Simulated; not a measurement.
# BaMgNCl: complex band structure, part 2 of 3

A new crystal, BaMgNCl: structure, gap and complex bands. It is built by putting Mg for part of the Ba in the Ba2NCl structure of space group R-3m, with the volume rescaled by atomic radii. The parent structure comes from the Materials Project.

r2SCAN DFT, plane waves, PAW files (the session's first sound run).

So far. Step 2 (Relaxing the new crystal): The largest force component on a free atom ends at 0.0019 eV/Å.

The structure was built from a prototype and need not be the compound's stable phase.

**3. Band edges**

The energy window and the wavevectors of the next steps follow from the band edges, so these are searched first, off the mesh as well.

Input file input.yaml:

```yaml
crystal:
  lattice:
    - [1.8238278849, 1.0529875203, 6.9097188056]
    - [-1.8238278849, 1.0529875203, 6.9097188056]
    - [0.0, -2.1059750407, 6.9097188056]
  atoms:
    - { symbol: Mg, position: [0.2281997848, 0.2281997848, 0.2281997848] }
    - { symbol: Ba, position: [0.7734382275, 0.7734382275, 0.7734382275] }
    - { symbol: "N", position: [0.5149089708, 0.5149089708, 0.5149089708] }
    - { symbol: Cl, position: [-0.0165469831, -0.0165469831, -0.0165469831] }
kpoints:
  mp_grid: { grid: [8, 8, 8] }
  band_path: { path: [VBM, CBM], npoints: 30 }
scf:
  occupations: { method: fixed }
hamiltonian:
  xc: r2scan
output:
  eigenvalues: true
  write_potential: true
  write_density: true
  volumetric_format: npy
  elf: true
```

Run with:

```bash
> dft run input.yaml --threads 2 --pin off --max-ram 4096MiB --backend cpu --events-out ev --progress --plain --runs-dir out
```

Numbers of over 12 decimals in the logs are rounded to 6 here.

The program printed:

```text
[...]
Crystal: 4 atoms, lattice volume = 79.619 Å³
Basis set: ecut = 500 eV, 2035 PW (Γ), FFT grids on a1−a2, a2, −a2+a3, exchange–correlation on 108×216×108 points (64 copies of the dense FFT grid, shifted against one another)
Bands: 20, of which v1, the nominal top of the filled ones, is band 16 counted from 1 (15 counted from 0)
Symmetry: 6 space group operations
[...]
k-points: 65 of 512 (time reversal used)
[...]
SCF iter   1: F=—  HF=-9364.341243 eV  |F-HF|=—  |Δ(HF+E_count)|=         —  Δρ=7.97e-3  dr2=9.81e-2  dr2_τ=6.97e-2  ethr=1.77e-3  ⟨swp⟩=4.8  Hψ=6134  notcnv=0  defer=119
[...]
SCF iter   7: F=-9364.465335 eV  HF=-9364.465335 eV  |F-HF|=2.66e-8  |Δ(HF+E_count)|=   1.41e-7  Δρ=8.37e-6  dr2=8.89e-8  dr2_τ=3.89e-9  ethr=3.13e-10  ⟨swp⟩=5.4  Hψ=6664  notcnv=0
SCF 1 converged in 7 iterations: F = -9364.465335 eV  dr2 = 8.89e-8
[...]
NSCF: frozen V_eff on 32 k-points
[...]
SCF converged after 7 iterations
Free energy (F): -9364.465335 eV
[...]
Internal energy: -9364.465335 eV  (E = F + TS)
E sigma→0 (E₀):  -9364.465335 eV
Fermi energy:    7.712167 eV
[...]
--- Band table (eV; the first three rows and the last of 65) ---
  k-point 0: bands = [... 12 lower, 4.9515, 7.0077, 7.5525, 7.5525, 10.4018, 12.2295, 12.9677, 12.9677]
  k-point 1: bands = [... 12 lower, 4.8699, 6.8189, 7.4899, 7.5630, 10.9616, 11.9670, 12.7639, 13.2322]
  k-point 2: bands = [... 12 lower, 4.6787, 6.4511, 7.4764, 7.5548, 10.9516, 12.0550, 13.2912, 14.0543]
  k-point 64: bands = [... 12 lower, 4.9676, 6.5926, 7.5189, 7.5189, 11.0008, 12.5425, 13.0931, 13.0931]
```

Wall time 31 s (2 threads of Arm Neoverse V1, shared host); peak memory 0.52 GiB; 60 s of CPU time.

This step gave:

| Property | Result |
| --- | --- |
| free energy | -9364.4653 eV |
| Fermi energy | 7.712 eV |
| gap on the k-mesh | 2.366 eV |
| gap on path | 2.353 eV, by band count; negative where bands overlap |
| direct gap on path | 2.700 eV |
| edge places on path | 0, 2.405 1/A along the path |

The electronic bands at the labelled points (eV, zero at the Fermi level (highest filled level under fixed occupations); v1 is the highest filled band, c1 the lowest empty one):

| point | v4 | v3 | v2 | v1 | c1 | c2 | c3 | c4 |
| --- | --- | --- | --- | --- | --- | --- | --- | --- |
| VBM | -3.62 | -1.51 | -0.22 | 0.01 | 3.23 | 4.22 | 5.87 | 6.74 |
| CBM | -3.25 | -1.54 | -0.60 | -0.33 | 2.37 | 5.11 | 6.00 | 6.60 |

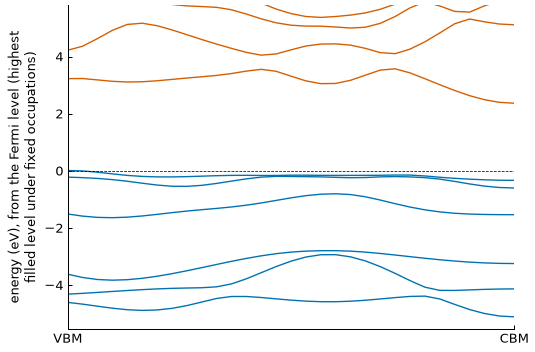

Electronic bands along the path; lines of filled and empty bands in two colours.

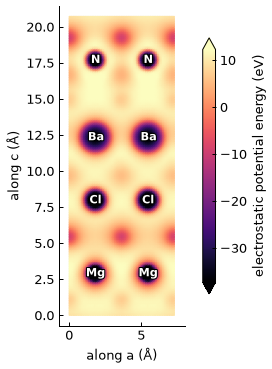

Electrostatic potential energy in the ac plane of the conventional cell at fractional y = 0.000, with atoms of Mg and Ba and N and Cl within 0.2 Å of it. With pseudopotentials it is smooth inside the atoms' cores, unlike the true potential. The map starts off the cell's origin, so that atoms lie inside it.

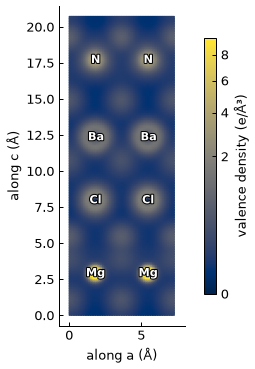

Valence density in the ac plane of the conventional cell at fractional y = 0.000, with atoms of Mg and Ba and N and Cl within 0.2 Å of it. It is the smooth field of the valence electrons, not physical close to the nuclei. The map starts off the cell's origin, so that atoms lie inside it. The colour scale is stretched toward low values.

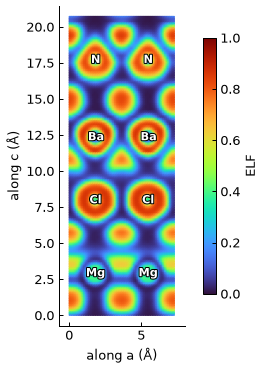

ELF in the ac plane of the conventional cell at fractional y = 0.000, with atoms of Mg and Ba and N and Cl within 0.2 Å of it. It is the smooth field of the valence electrons, not physical close to the nuclei. The map starts off the cell's origin, so that atoms lie inside it.

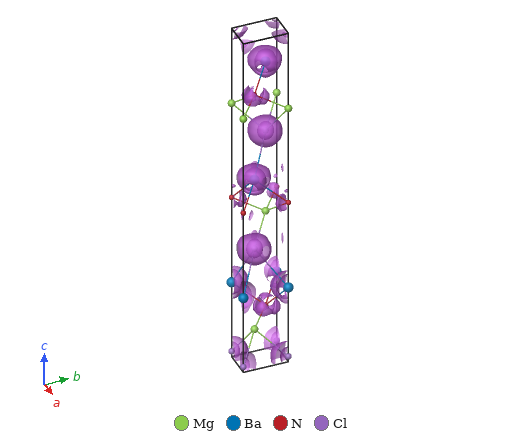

Surface of ELF = 0.81. Bonds to atoms that aren't drawn are left out.

The searched edges give 2.35 eV, against 2.37 eV on the mesh.

**4. Decaying states in the gap, plane (001)**

This step: r2SCAN DFT, plane waves, PAW files; complex bands by layer matching along the plane's normal.

The same crystal is laid in a cell whose first two vectors span the (001) plane (indices of the standard conventional cell, whose axes can be ordered otherwise than in the bulk input). At fixed energy and wavevector in the plane the solver finds all kz, real and complex. A few wavevectors are listed, (0, 0), (-0.5, -0.5) and (-0.4375, -0.2188) in units of the plane's reciprocal vectors; the slowest state needn't be among them.

Input file input.yaml:

```yaml
crystal:
  lattice:
    - [3.64765577, 0.0, 0.0]
    - [1.823827885, 3.158962561, 0.0]
    - [1.823827885, -1.05298752, 6.909718806]
  atoms:
    - { symbol: Mg, position: [0.4563995696, 0.7718002152, 0.3154006456] }
    - { symbol: Ba, position: [0.546876455, 0.2265617725, 0.6796853175] }
    - { symbol: "N", position: [0.0298179416, 0.4850910292, 0.4552730876] }
    - { symbol: Cl, position: [0.9669060338, 0.0165469831, 0.0496409493] }
kpoints:
  mp_grid: { grid: [8, 8, 8] }
scf:
  occupations: { method: fixed }
hamiltonian:
  xc: r2scan
output:
  eigenvalues: true
  transmission:
    leads: [[0, 0]]
    kpoints: [[0.0, 0.0], [-0.5, -0.5], [-0.4375, -0.2188]]
    e_range: [-1.0, 3.35]
    de: 0.11
```

The program printed:

```text
[...]
Crystal: 4 atoms, lattice volume = 79.619 Å³
Basis set: ecut = 500 eV, 2035 PW (Γ), exchange–correlation on 108×108×216 points (64 copies of the dense FFT grid, shifted against one another)
Bands: 20, of which v1, the nominal top of the filled ones, is band 16 counted from 1 (15 counted from 0)
Symmetry: 6 space group operations
[...]
k-points: 65 of 512 (time reversal used)
[...]
SCF iter   1: F=—  HF=-9364.341234 eV  |F-HF|=—  |Δ(HF+E_count)|=         —  Δρ=7.97e-3  dr2=9.81e-2  dr2_τ=6.97e-2  ethr=1.77e-3  ⟨swp⟩=4.8  Hψ=6129  notcnv=0  defer=118
[...]
SCF iter   7: F=-9364.465335 eV  HF=-9364.465335 eV  |F-HF|=2.88e-8  |Δ(HF+E_count)|=   1.41e-7  Δρ=8.54e-6  dr2=9.30e-8  dr2_τ=3.98e-9  ethr=3.13e-10  ⟨swp⟩=5.4  Hψ=6714  notcnv=0
SCF 1 converged in 7 iterations: F = -9364.465335 eV  dr2 = 9.30e-8
[...]
transmission: 10 of 30 steps passed
transmission: 20 of 30 steps passed
transmission: 30 of 30 steps passed
SCF converged after 7 iterations
Free energy (F): -9364.465335 eV
[...]
Internal energy: -9364.465335 eV  (E = F + TS)
E sigma→0 (E₀):  -9364.465335 eV
Fermi energy:    7.712174 eV
[...]
--- Band table (eV; the first three rows and the last of 65) ---
  k-point 0: bands = [... 12 lower, 4.9515, 7.0077, 7.5525, 7.5525, 10.4018, 12.2295, 12.9677, 12.9677]
  k-point 1: bands = [... 12 lower, 4.9539, 6.9417, 7.5476, 7.5476, 10.5063, 12.2138, 12.9854, 12.9854]
  k-point 2: bands = [... 12 lower, 4.9595, 6.7910, 7.5357, 7.5357, 10.7408, 12.2319, 13.0291, 13.0291]
  k-point 64: bands = [... 12 lower, 3.6256, 6.0397, 7.3077, 7.6646, 11.1925, 12.5098, 13.9794, 14.4257]
--- Transmission ---
  basis      : 121 plane waves across, 10 finite elements along
  points     : 3, as listed
  energies   : 40 from -1.000000 to 3.290000 eV about the Fermi level, 0.110000 eV apart; the leads are filled to 1.182799 eV, and channels, transmission and decay are at 1.200000 eV
  crystal 0  : Mg1N1Ba1Cl1, at the sites [0, 0], period 6.9097 Å: whole cells are its period
    offset         : up to 0.0000 Å between an atom of the period and one for which it stands
    channels       : 0.000000e0 a spin
    conductance    : none, the energies end too early or step too widely for 300 K: set another output.transmission.e_range or a lower de, or, where they end at an eighth of basis.ecutwfc, a higher one
    slowest decay  : 0.3000 /Å at (0.0000, 0.0000)
```

It took 21 s on 2 threads; peak memory 0.55 GiB.

Numbers from this step:

| Item | Value |
| --- | --- |
| level to which the leads are filled | 1.183 eV from the Fermi level |
| decay constant at the filling level, zone centre | 0.3000 Å⁻¹ |
| decay constant at the filling level, slowest listed point | 0.3 Å⁻¹ |

K parallel (0, 0); values up to 1.5 1/Å, a degenerate pair printed once or twice; energies at which all values exceed this have no row. The Im kz of the slowest decaying states by energy, zero at the highest filled level on the SCF mesh:

| energy (eV) | decay 1 (Å⁻¹) | decay 2 (Å⁻¹) | decay 3 (Å⁻¹) | decay 4 (Å⁻¹) |
| --- | --- | --- | --- | --- |
| -1.000 | 0.649 | 0.878 | 1.27 | 1.38 |
| -0.450 | 0.193 | 0.502 | 0.840 | 1.22 |
| -0.010 | 0.272 | 0.432 | 0.808 | 1.18 |
| 0.540 | 0.305 | 0.635 | 0.764 | 1.12 |
| 0.980 | 0.306 | 0.690 | 0.726 | 1.08 |
| 1.530 | 0.283 | 0.671 | 0.720 | 1.03 |
| 1.970 | 0.244 | 0.620 | 0.724 | 0.987 |
| 2.520 | 0.134 | 0.543 | 0.712 | 0.937 |
| 2.960 | 0.462 | 0.690 | 0.896 | 1.06 |

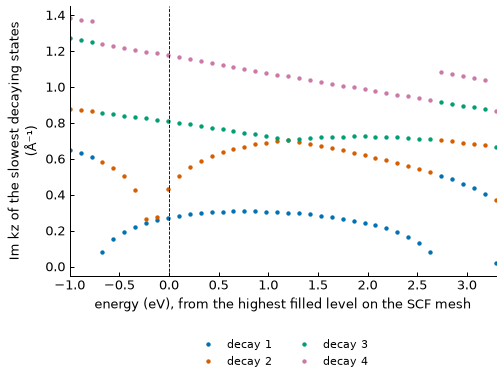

Im kz of the slowest decaying states, plotted against energy.

K parallel (-0.5, -0.5); values up to 1.5 1/Å, a degenerate pair printed once or twice; energies at which all values exceed this have no row. Table of Im kz of the slowest decaying states by energy, zero at the highest filled level on the SCF mesh:

| energy (eV) | decay 1 (Å⁻¹) | decay 2 (Å⁻¹) | decay 3 (Å⁻¹) | decay 4 (Å⁻¹) |
| --- | --- | --- | --- | --- |
| -1.000 | 0.251 | 0.472 | 0.832 | - |
| -0.450 | 0.263 | 0.321 | 0.776 | - |
| -0.010 | 0.183 | 0.332 | 0.368 | 0.730 |
| 0.540 | 0.293 | 0.389 | 0.487 | 0.672 |
| 0.980 | 0.330 | 0.385 | 0.540 | 0.626 |
| 1.530 | 0.348 | 0.349 | 0.570 | 0.577 |
| 1.970 | 0.272 | 0.349 | 0.531 | 0.593 |
| 2.520 | 0.325 | 0.488 | 0.602 | - |
| 2.960 | 0.267 | 0.455 | 0.603 | - |

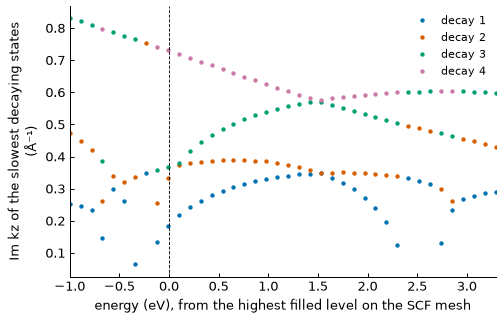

Im kz of the slowest decaying states against energy.

K parallel (-0.4375, -0.2188); values up to 1.5 1/Å, a degenerate pair printed once or twice; energies at which all values exceed this have no row. Table of Im kz of the slowest decaying states by energy, zero at the highest filled level on the SCF mesh:

| energy (eV) | decay 1 (Å⁻¹) | decay 2 (Å⁻¹) | decay 3 (Å⁻¹) | decay 4 (Å⁻¹) |
| --- | --- | --- | --- | --- |
| -1.000 | 0.218 | 0.413 | 0.413 | 1.17 |
| -0.450 | 0.300 | 0.489 | 1.11 | 1.11 |
| -0.010 | 0.204 | 0.546 | 1.05 | 1.05 |
| 0.540 | 0.332 | 0.379 | 0.592 | 0.976 |
| 0.980 | 0.377 | 0.458 | 0.619 | 0.913 |
| 1.530 | 0.407 | 0.514 | 0.643 | 0.801 |
| 1.970 | 0.416 | 0.533 | 0.656 | 0.694 |
| 2.520 | 0.414 | 0.480 | 0.611 | 0.662 |
| 2.960 | 0.332 | 0.388 | 0.599 | 0.658 |

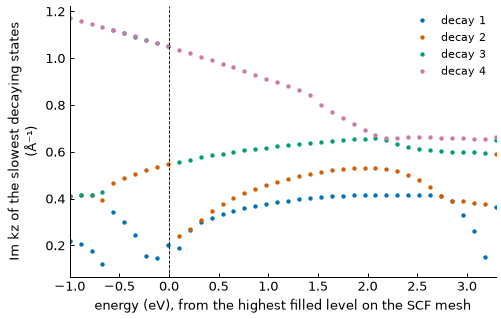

Im kz of the slowest decaying states, plotted against energy.

At the listed wavevectors the last open channel is at -0.01 eV and the next at +2.41 eV on the grid. At +1.20 eV, the grid energy nearest the filling level (the middle of the gap on the SCF mesh), the slowest state at the listed wavevectors decays with κ = 0.3 Å⁻¹, its amplitude falling by e over 3.3 Å. Through 1 nm of this crystal that state's transmission falls by exp(−2 × 0.3 Å⁻¹ × 10 Å) = 0.0025.

**5. Decay over the two-dimensional zone**

The listed points could miss the slowest state, so one energy near mid-gap is solved on a mesh of 14×14.

input.yaml, as its differences from that of step 4:

```diff
@@ -18,6 +18,2 @@
   eigenvalues: true
-  transmission:
-    leads: [[0, 0]]
-    kpoints: [[0.0, 0.0], [-0.5, -0.5], [-0.4375, -0.2188]]
-    e_range: [-1.0, 3.35]
-    de: 0.11
+  transmission: { leads: [[0, 0]], kmesh: [14, 14], e_range: [1.18, 1.19], de: 0.05 }
```

The program printed:

```text
[...]
Crystal: 4 atoms, lattice volume = 79.619 Å³
Basis set: ecut = 500 eV, 2035 PW (Γ), exchange–correlation on 108×108×216 points (64 copies of the dense FFT grid, shifted against one another)
Bands: 20, of which v1, the nominal top of the filled ones, is band 16 counted from 1 (15 counted from 0)
Symmetry: 6 space group operations
[...]
k-points: 65 of 512 (time reversal used)
[...]
SCF iter   1: F=—  HF=-9364.341234 eV  |F-HF|=—  |Δ(HF+E_count)|=         —  Δρ=7.97e-3  dr2=9.81e-2  dr2_τ=6.97e-2  ethr=1.77e-3  ⟨swp⟩=4.8  Hψ=6129  notcnv=0  defer=118
[...]
SCF iter   7: F=-9364.465335 eV  HF=-9364.465335 eV  |F-HF|=2.88e-8  |Δ(HF+E_count)|=   1.41e-7  Δρ=8.54e-6  dr2=9.30e-8  dr2_τ=3.98e-9  ethr=3.13e-10  ⟨swp⟩=5.4  Hψ=6714  notcnv=0
SCF 1 converged in 7 iterations: F = -9364.465335 eV  dr2 = 9.30e-8
[...]
transmission: 40 of 240 steps passed
transmission: 80 of 240 steps passed
[...]
transmission: 240 of 240 steps passed
SCF converged after 7 iterations
Free energy (F): -9364.465335 eV
[...]
Internal energy: -9364.465335 eV  (E = F + TS)
E sigma→0 (E₀):  -9364.465335 eV
Fermi energy:    7.712174 eV
[...]
--- Band table (eV; the first three rows and the last of 65) ---
  k-point 0: bands = [... 12 lower, 4.9515, 7.0077, 7.5525, 7.5525, 10.4018, 12.2295, 12.9677, 12.9677]
  k-point 1: bands = [... 12 lower, 4.9539, 6.9417, 7.5476, 7.5476, 10.5063, 12.2138, 12.9854, 12.9854]
  k-point 2: bands = [... 12 lower, 4.9595, 6.7910, 7.5357, 7.5357, 10.7408, 12.2319, 13.0291, 13.0291]
  k-point 64: bands = [... 12 lower, 3.6256, 6.0397, 7.3077, 7.6646, 11.1925, 12.5098, 13.9794, 14.4257]
--- Transmission ---
  basis      : 121 plane waves across, 10 finite elements along
  points     : 24, standing for a mesh of 14 x 14
  energies   : 1 from 1.180000 to 1.180000 eV about the Fermi level; the leads are filled to 1.182799 eV, and channels, transmission and decay are at 1.180000 eV
[...]
channels       : 0.000000e0 a spin
    conductance    : none, crystal 0 has no channel at the energies, or these end too early or step too widely for 300 K: set another output.transmission.e_range or a lower de, or, where they end at an eighth of basis.ecutwfc, a higher one
    slowest decay  : 0.3007 /Å at (0.0000, 0.0000)
```

Elapsed: 22 s, on 2 threads; peak memory 0.58 GiB; 44 s of CPU time.

This step gave:

| Quantity | Value |
| --- | --- |
| least decay constant on the mesh | 0.3007 Å⁻¹ |

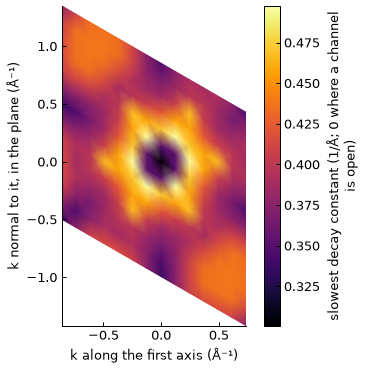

Slowest decay constant (1/Å; 0 where a channel is open) over k1 and k2. At 1.1800 eV from the Fermi level.

The least value on the mesh is 0.301 Å⁻¹ at +1.18 eV. At that energy the listed points give about 0.301 Å⁻¹ by interpolation, so the mesh holds no clearly slower state.

(Continued in part 3 of 3.)

[Logs are printed without paths, hosts, clocks, repeated set-up lines and the standing remarks that a program may print on its own settings, such as how far it seeks lower states.]

[Hosts, paths, dates, database ids (printed as entryN), source tags and the programs' standing remarks are cut or masked in the printed files.]

[New means built here by substitution; the compound itself may be known and measured.]
